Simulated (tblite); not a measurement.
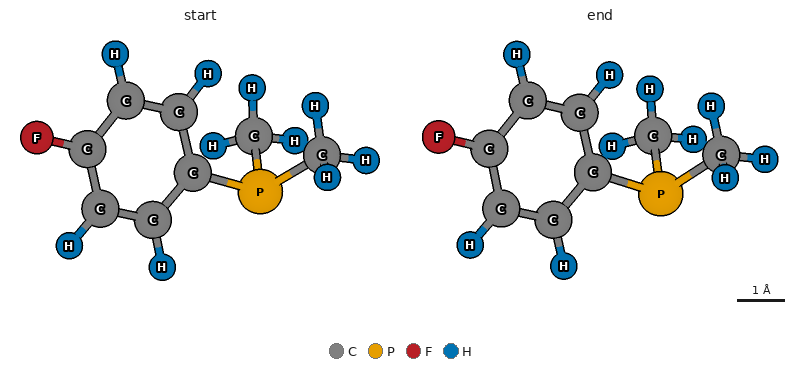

The structure of C8H10FP before (left) and after (right) a relaxation, at one scale.

The picture is a ball-and-stick view, seen at a tilt.

These are results of tblite, GFN2-xTB geometry optimisation, gas phase, not measurements. 

Question: What changed between the two?

Answer: After 33 geometry steps the energy has fallen by 9.20 kJ/mol. An H atom moves most after the best rigid fit: 0.089 Å. Largest moves by element: H 0.089 Å, C 0.050 Å, P 0.049 Å, F 0.049 Å. Some distances before and after: C–C 1.416 → 1.390 Å, C–P 1.822 → 1.846 Å, C–H 1.106 → 1.089 Å, C–P 1.841 → 1.854 Å. Among the angles between lasting bonds that change: C–P–C 101.8° → 99.1°, H–C–H 107.1° → 109.3°, P–C–H 110.9° → 108.8°. Cost: 0.43 s on 1 thread of Arm Neoverse N1, on a shared host.
